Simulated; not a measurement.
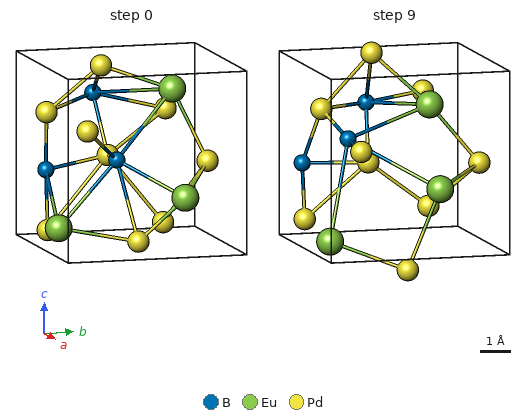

The structure of an amorphous cell of composition EuBPd₃ (coarse preliminary run) before (left) and after (right) a relaxation, at one scale.

The picture is a ball-and-stick view of the cell of the calculation, seen slightly off an axis.

Theory: DFT PBEsol, scalar-relativistic, plane waves, PAW. Set-up: plane-wave cutoff 420 eV; k-point mesh 1 × 1 × 1; occupations gaussian; smearing width 0.1 eV; collinear spin; atoms relaxed in a fixed cell; force threshold 0.3 eV/Å; at most 10 steps.

Question: Describe what moved and what it gained.

Answer: The relaxation stopped without meeting its thresholds, so the last structure isn't shown to be converged. It used up its limit of 10 steps. The energy falls by 1008 meV per atom in 9 geometry steps. The largest force component goes from 7.7 to 1.1 eV/Å. The largest move is that of a B atom, 1.33 Å along [−2 −3 2]. By element the largest moves are B 1.33 Å, Pd 1.02 Å, Eu 0.60 Å. The lattice vectors keep their values. Near-neighbour distances that change, for instance: B–Pd 2.892 → 4.971 Å, B–Eu 4.636 → 3.295 Å, B–Eu 4.769 → 3.509 Å, B–Pd 3.288 → 2.029 Å. New bonds form, among them: B–Pd (3.04 → 1.95 Å), B–Pd (3.29 → 2.03 Å), Pd–Pd (3.85 → 2.61 Å). Bonds break, among them: Pd–Pd (2.75 → 3.81 Å). Bond angles that change, for instance: Eu–Pd–Pd 129.6° → 83.1°, B–Eu–Pd 67.6° → 110.9°, B–Pd–Pd 112.4° → 154.1°. Cost: 26 s on 8 threads of Arm Neoverse V2, on a shared host, peak memory 0.57 GiB.

Limits of the set-up: the periodic images lie only 6.4 Å apart, so the values are limited by the cell's size; 4f states are treated without a Hubbard U.
